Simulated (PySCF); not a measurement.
# C5H6BF: the cost of one run

The runs use PySCF 2.14.0, with density-fitted response routines of our own; the level of theory stands in each step. All values are computed, except where a source is named. Atoms count from 0, in the outputs and in this text.

## 1. The molecule as given

13 atoms, charge 0, multiplicity 1; geometry from: GFN2-xTB. The atoms were then displaced at random by about 0.01 Å, so the start is not that level's minimum.

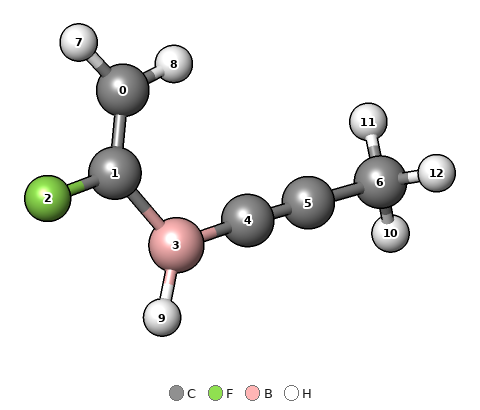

The starting geometry (carbon grey, fluorine green, boron pink, hydrogen white), atoms numbered.

## 2. Optimising the geometry at PBE0-D3(BJ)/def2-SVP

What the job is given:

```
{"job": {"xc": "PBE0", "basis": "def2-SVP", "d3": "d3bj", "grid": 1, "shake": 0.01, "kind": "geom"}, "charge": 0, "multiplicity": 1}
C     -2.261680     0.693820    -0.446110
C     -2.181330    -0.531960     0.006050
F     -3.365460    -1.213300     0.172310
B     -0.831310    -1.280300     0.362790
C      0.442340    -0.591090     0.183050
C      1.521790    -0.049830     0.062840
C      2.818790     0.584340    -0.087160
H     -3.220580     1.174590    -0.679630
H     -1.400190     1.314650    -0.587930
H     -0.909710    -2.385420     0.772820
H      3.559180    -0.151250    -0.348260
H      2.768270     1.356620    -0.851690
H      3.065720     1.062240     0.846850
```

Run with:

```sh
OMP_NUM_THREADS=1 python probes_run.py task.json out
```

This one command runs all jobs of the session in turn.

Q: Estimate the wall time and peak memory of this first job on 1 thread of Arm Neoverse V1, shared host.

About 55 s, with a peak of 0.52 GiB.
